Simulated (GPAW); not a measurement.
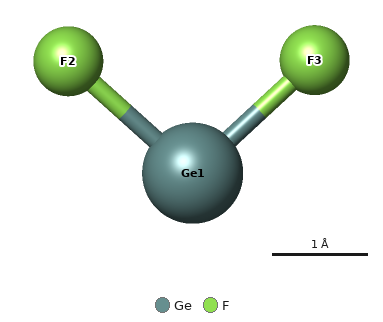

Fig. 1: The input geometry (ball-and-stick view, seen on its broad side; atoms are numbered from 1 in the order of the input). Sticks mark near contacts.

# Geometry relaxation, with input and output: GeF$_{2}$ (part 1 of 4)

- system: GeF$_{2}$, SMILES [F][Ge][F]
- method: revPBE/dzp, scalar-relativistic datasets (GPAW 26.7.0)

The atoms were displaced at random from an optimised geometry.

### Log
```
__  _  _
 | _ |_)|_||  |
 |__||  | ||/\| - 26.7.0

units:  Angstrom and eV
cores:  1
OpenMP: False

Versions:
  Python: 3.12.14
  ASE:    3.29.0
  Numpy:  2.5.5
  Scipy:  1.18.1
  Libxc:  7.0.0

        _gpaw.cpython-312-aarch64-linux-gnu.so

Input parameters:
  mode=LCAO(),
  basis={'default': 'dzp'},
  h=0.18,
  maxiter=100,
  occupations=Occupations(name='fermi-dirac', width=0.02),
  symmetry=Symmetry(point_group=False, time_reversal=False),
  xc=XC(name='revPBE')
       .-----------------------------.
      /|                             |
     / |                             |
    /  |                             |
   /   |                             |
  /    |                             |
 *     |                             |
 |     |                             |
 |     |                             |
 |     |        F     F              |
 |     |           Ge                |
 |     |                             |
 |     |                             |
 |     .-----------------------------.
 |    /                             /
 |   /                             /
 |  /                             /
 | /                             /
 |/                             /
 *-----------------------------*

Atoms  # Å, Bohr magnetons
|   | symbol |        x |        y |        z |    initial magnetic moments |
|---|--------|----------|----------|----------|-----------------------------|
| 0 |     Ge | 6.127754 | 4.697008 | 4.798973 | ( 0.0000,  0.0000,  0.0000) |
| 1 |      F | 7.425388 | 4.656594 | 6.001027 | ( 0.0000,  0.0000,  0.0000) |
| 2 |      F | 4.814611 | 4.703406 | 5.964533 | ( 0.0000,  0.0000,  0.0000) |

Unit cell  # Å
| periodic |         x |        y |         z |   lengths |    angles |
|----------|-----------|----------|-----------|-----------|-----------|
|       no | 12.240000 | 0.000000 |  0.000000 | 12.240000 | 90.000000 |
|       no |  0.000000 | 9.360000 |  0.000000 |  9.360000 | 90.000000 |
|       no |  0.000000 | 0.000000 | 10.800000 | 10.800000 | 90.000000 |

Number of symmetries: 1
Symmetry operations  # r_c * U_cc + t_c -> r_c
|   | kind |            matrix            |
|---|------|------------------------------|
| 0 |  E   |  1, 0, 0,  0, 1, 0,  0, 0, 1 |

BZ-sampling:
  Number of BZ points: 1
  Number of IBZ points: 1

  Monkhorst-Pack size: [1, 1, 1]
  Monkhorst-Pack shift: [0, 0, 0]

K-points  # in reciprocal-cell coordinates
|   |                                coordinates |     weight |
|---|--------------------------------------------|------------|
| 0 | (  0.00000000,   0.00000000,   0.00000000) | 1.00000000 |

basis functions: 39
Spin-components: 1 (collinear spins)
Bands:           12
Projectors:      15
Spin-degeneracy: 2
Datatype:        <class 'float'>

  Storage: CPU
  Wave functions: 3_744 bytes (3_744 per core)

Parallelization:
  kpt:    1
  domain: 1
  band:   1

Density:
  Valence electrons: 18.0
  Components: 1
  Grid points: [68 52 60]
  Charge: 0.0  # |e|

Potential:
  Grid points: [68 52 60]

species:
  Ge:
    name:    Germanium
    Z:       32.0
    valence: 4
    core:    28
    charge:  0.0  # [|e|]
    file:    Ge.revPBE.gz
    compensation charges:
      type: gauss
      rc: 0.32  # [Å]
      lmax: 2
    cutoffs:
      filter: 1.77  # [Å]
      core: 3.42  # [Å]
    projectors
    | kind |    occ | energy [eV] | rcut [Å] |
    |------|--------|-------------|----------|
    |   4s |  2.000 |     -11.662 |    1.005 |
    |   4p |  2.000 |      -3.852 |    1.005 |
    |    s |        |      15.549 |    1.005 |
    |    p |        |      23.359 |    1.005 |
    |    d |        |       0.000 |    1.005 |

    LCAO basis set for Ge:
      Name: dzp
      File: Ge.dzp.basis.gz
      Number of radial functions: 5
      Number of spherical harmonics: 13
        l=0, rc=6.6406 Bohr: 4s-sz confined orbital
        l=1, rc=8.9688 Bohr: 4p-sz confined orbital
        l=0, rc=3.7500 Bohr: 4s-dz split-valence wave
        l=1, rc=5.3281 Bohr: 4p-dz split-valence wave
        l=2, rc=8.9688 Bohr: d-type Gaussian polarization
      Number of RI-basis functions 0

  F:
    name:    Fluorine
    Z:       9.0
    valence: 7
    core:    2
    charge:  0.0  # [|e|]
    file:    F.revPBE.gz
    compensation charges:
      type: gauss
      rc: 0.20  # [Å]
      lmax: 2
    cutoffs:
      filter: 1.14  # [Å]
      core: 0.74  # [Å]
    projectors
    | kind |    occ | energy [eV] | rcut [Å] |
    |------|--------|-------------|----------|
    |   2s |  2.000 |     -29.933 |    0.635 |
    |   2p |  5.000 |     -11.043 |    0.635 |
    |    s |        |      -2.721 |    0.635 |
    |    p |        |      16.168 |    0.635 |
    |    d |        |       0.000 |    0.635 |

    LCAO basis set for F:
      Name: dzp
      File: F.dzp.basis.gz
      Number of radial functions: 5
      Number of spherical harmonics: 13
        l=0, rc=3.8594 Bohr: 2s-sz confined orbital
        l=1, rc=4.8750 Bohr: 2p-sz confined orbital
        l=0, rc=2.0156 Bohr: 2s-dz split-valence wave
        l=1, rc=2.6094 Bohr: 2p-dz split-valence wave
        l=2, rc=4.8750 Bohr: d-type Gaussian polarization
      Number of RI-basis functions 0

Reference energy: -62533.663922  # eV

eigensolver:
  <gpaw.new.lcao.eigensolver.LCAOEigensolver object at 0xfc082f6e4aa0>
density mixing:
  MSR1-Mixer
  Pratt-step length: 0.05
  Maximum mixing coefficient: 0.75
  Old densities: 10
  SVD Regularization: 0.005
  Good broyden scale: 1.0
  Trust region scale: 1.0
  Backstep threshold: 4.0
  History deletion threshold: 6.0
  Fourier metric: weight=20.0, sigma=0.015

occupation numbers:
  Fermi-Dirac:
    width: 0.0200  # eV

FastPoissonSolver using
    Stencil: 6*3+1=19 point O(h^6) finite-difference Laplacian
    FFT axes: []
    FST axes: [np.int64(1), np.int64(2), np.int64(0)]

xc functional:
  name: revPBE with 2 nearest neighbor stencil
interpolation: tri-quintic # 5. degree polynomial

       .-----------------------------.
      /|                             |
     / |                             |
    /  |                             |
   /   |                             |
  /    |                             |
 *     |                             |
 |     |                             |
 |     |                             |
 |     |        F     F              |
 |     |           Ge                |
 |     |                             |
 |     |                             |
 |     .-----------------------------.
 |    /                             /
 |   /                             /
 |  /                             /
 | /                             /
 |/                             /
 *-----------------------------*

Atoms  # Å, Bohr magnetons
|   | symbol |        x |        y |        z |    initial magnetic moments |
|---|--------|----------|----------|----------|-----------------------------|
| 0 |     Ge | 6.127754 | 4.697008 | 4.798973 | ( 0.0000,  0.0000,  0.0000) |
| 1 |      F | 7.425388 | 4.656594 | 6.001027 | ( 0.0000,  0.0000,  0.0000) |
| 2 |      F | 4.814611 | 4.703406 | 5.964533 | ( 0.0000,  0.0000,  0.0000) |

Unit cell  # Å
| periodic |         x |        y |         z |   lengths |    angles |
|----------|-----------|----------|-----------|-----------|-----------|
|       no | 12.240000 | 0.000000 |  0.000000 | 12.240000 | 90.000000 |
|       no |  0.000000 | 9.360000 |  0.000000 |  9.360000 | 90.000000 |
|       no |  0.000000 | 0.000000 | 10.800000 | 10.800000 | 90.000000 |

Number of symmetries: 1
Symmetry operations  # r_c * U_cc + t_c -> r_c
|   | kind |            matrix            |
|---|------|------------------------------|
| 0 |  E   |  1, 0, 0,  0, 1, 0,  0, 0, 1 |

BZ-sampling:
  Number of BZ points: 1
  Number of IBZ points: 1

  Monkhorst-Pack size: [1, 1, 1]
  Monkhorst-Pack shift: [0, 0, 0]

K-points  # in reciprocal-cell coordinates
|   |                                coordinates |     weight |
|---|--------------------------------------------|------------|
| 0 | (  0.00000000,   0.00000000,   0.00000000) | 1.00000000 |

basis functions: 39
Spin-components: 1 (collinear spins)
Bands:           12
Projectors:      15
Spin-degeneracy: 2
Datatype:        <class 'float'>

  Storage: CPU
  Wave functions: 3_744 bytes (3_744 per core)

Parallelization:
  kpt:    1
  domain: 1
  band:   1

Density:
  Valence electrons: 18.0
  Components: 1
  Grid points: [68 52 60]
  Charge: 0.0  # |e|

Potential:
  Grid points: [68 52 60]

species:
  Ge:
    name:    Germanium
    Z:       32.0
    valence: 4
    core:    28
    charge:  0.0  # [|e|]
    file:    Ge.revPBE.gz
    compensation charges:
      type: gauss
      rc: 0.32  # [Å]
      lmax: 2
    cutoffs:
      filter: 1.77  # [Å]
      core: 3.42  # [Å]
    projectors
    | kind |    occ | energy [eV] | rcut [Å] |
    |------|--------|-------------|----------|
    |   4s |  2.000 |     -11.662 |    1.005 |
    |   4p |  2.000 |      -3.852 |    1.005 |
    |    s |        |      15.549 |    1.005 |
    |    p |        |      23.359 |    1.005 |
    |    d |        |       0.000 |    1.005 |

    LCAO basis set for Ge:
      Name: dzp
      File: Ge.dzp.basis.gz
      Number of radial functions: 5
      Number of spherical harmonics: 13
        l=0, rc=6.6406 Bohr: 4s-sz confined orbital
        l=1, rc=8.9688 Bohr: 4p-sz confined orbital
        l=0, rc=3.7500 Bohr: 4s-dz split-valence wave
        l=1, rc=5.3281 Bohr: 4p-dz split-valence wave
        l=2, rc=8.9688 Bohr: d-type Gaussian polarization
      Number of RI-basis functions 0

  F:
    name:    Fluorine
    Z:       9.0
    valence: 7
    core:    2
    charge:  0.0  # [|e|]
    file:    F.revPBE.gz
    compensation charges:
      type: gauss
      rc: 0.20  # [Å]
      lmax: 2
    cutoffs:
      filter: 1.14  # [Å]
      core: 0.74  # [Å]
    projectors
    | kind |    occ | energy [eV] | rcut [Å] |
    |------|--------|-------------|----------|
    |   2s |  2.000 |     -29.933 |    0.635 |
    |   2p |  5.000 |     -11.043 |    0.635 |
    |    s |        |      -2.721 |    0.635 |
    |    p |        |      16.168 |    0.635 |
    |    d |        |       0.000 |    0.635 |

    LCAO basis set for F:
      Name: dzp
      File: F.dzp.basis.gz
      Number of radial functions: 5
      Number of spherical harmonics: 13
        l=0, rc=3.8594 Bohr: 2s-sz confined orbital
        l=1, rc=4.8750 Bohr: 2p-sz confined orbital
        l=0, rc=2.0156 Bohr: 2s-dz split-valence wave
        l=1, rc=2.6094 Bohr: 2p-dz split-valence wave
        l=2, rc=4.8750 Bohr: d-type Gaussian polarization
      Number of RI-basis functions 0

Reference energy: -62533.663922  # eV

eigensolver:
  <gpaw.new.lcao.eigensolver.LCAOEigensolver object at 0xfc082d39e450>
density mixing:
  MSR1-Mixer
  Pratt-step length: 0.05
  Maximum mixing coefficient: 0.75
  Old densities: 10
  SVD Regularization: 0.005
  Good broyden scale: 1.0
  Trust region scale: 1.0
  Backstep threshold: 4.0
  History deletion threshold: 6.0
  Fourier metric: weight=20.0, sigma=0.015

occupation numbers:
  Fermi-Dirac:
    width: 0.0200  # eV

FastPoissonSolver using
    Stencil: 6*3+1=19 point O(h^6) finite-difference Laplacian
    FFT axes: []
    FST axes: [np.int64(1), np.int64(2), np.int64(0)]

xc functional:
  name: revPBE with 2 nearest neighbor stencil
interpolation: tri-quintic # 5. degree polynomial

Initialization done in: 2.607 s

convergence criteria:
- Maximum [total energy] change in last 3 cyles: 0.0005 eV / valence electron
- Maximum integral of absolute [dens]ity change: 0.0001 electrons / valence electron
- Maximum integral of absolute [eigenst]ate change: 4e-08 eV^2 / valence electron
maximum number of iterations: 100

SCF iterations
|iter     |     time |      energy | eigst |  dens |
|---------|----------|-------------|-------|-------|
|iter:   1| 00:00:02 |  -13.060762 |      c|       |
|iter:   2| 00:00:03 |  -12.663832 |      c| -0.93 |
|iter:   3| 00:00:03 |  -11.473170 |      c| -0.97 |
|iter:   4| 00:00:03 |  -11.435358 |      c| -1.42 |
|iter:   5| 00:00:04 |  -11.425486 |      c| -1.73 |
|iter:   6| 00:00:04 |  -11.425102 |      c| -2.58 |
|iter:   7| 00:00:05 |  -11.425026c|      c| -3.05 |
|iter:   8| 00:00:05 |  -11.425019c|      c| -3.50 |
|iter:   9| 00:00:05 |  -11.425019c|      c| -3.96 |
|iter:  10| 00:00:06 |  -11.425019c|      c| -4.41c|

Converged in 10 steps
SCF loop duration: 3.497 s (0.350 s/step)
Energy contributions relative to reference atoms: (reference = -62533.663922)

Energy contributions:
  Kinetic:          40.497033
  Coulomb:         -37.571833
  Zero:              0.590329
  External:          0.000000
  Xc:              -14.940547
  Entropy:          -0.000000
  Spinorbit:         0.000000
  ----------------------------
  Free energy:     -11.425019
  Extrapolated:    -11.425019

dipole moment: (-0.006731, 0.007661, -0.517036)  # |e|*Ang

Fermi level: -4.952
Eigenvalues  # (at kpt = [0.000, 0.000, 0.000])
| band index |      eig [eV] | occ [0-2] |
|------------|---------------|-----------|
|          0 |       -28.493 |     2.000 |
|          1 |       -27.930 |     2.000 |
|          2 |       -13.181 |     2.000 |
|          3 |       -10.206 |     2.000 |
|          4 |        -9.480 |     2.000 |
|          5 |        -9.404 |     2.000 |
|          6 |        -8.738 |     2.000 |
|          7 |        -8.345 |     2.000 |
|          8 |        -7.194 |     2.000 |
|          9 |        -2.934 |     0.000 |
|         10 |        -0.209 |     0.000 |
|         11 |         0.717 |     0.000 |

Gap: 4.259 eV
Transition (v -> c):
  (s=0, k=0, n=8, [0.00, 0.00, 0.00]) -> (s=0, k=0, n=9, [0.00, 0.00, 0.00])
No difference between direct/indirect transitions
vacuum-level: 0.000  # V

Forces  # eV/Ang
|        x |        y |        z |
|----------|----------|----------|
|  0.29735 |  0.01605 | -1.69249 |  # Ge   0
|  1.01089 | -0.03813 |  0.78123 |  # F    1
| -1.28480 |  0.02022 |  0.98208 |  # F    2

Force computation time: 0.076  # s
                Step[ FC]     Time          Energy          fmax
BFGSLineSearch:    0[  0] 00:00:06      -11.425019       1.7185
       .-----------------------------.
      /|                             |
     / |                             |
    /  |                             |
   /   |                             |
  /    |                             |
 *     |                             |
 |     |                             |
 |     |                             |
 |     |        F     F              |
 |     |           Ge                |
 |     |                             |
 |     |                             |
 |     .-----------------------------.
 |    /                             /
 |   /                             /
 |  /                             /
 | /                             /
 |/                             /
 *-----------------------------*
```

The GPAW run behind this (3 atoms in its input) took 41 s of wall time on one thread of Arm Neoverse V2. The host was shared with other jobs, which can slow a run.
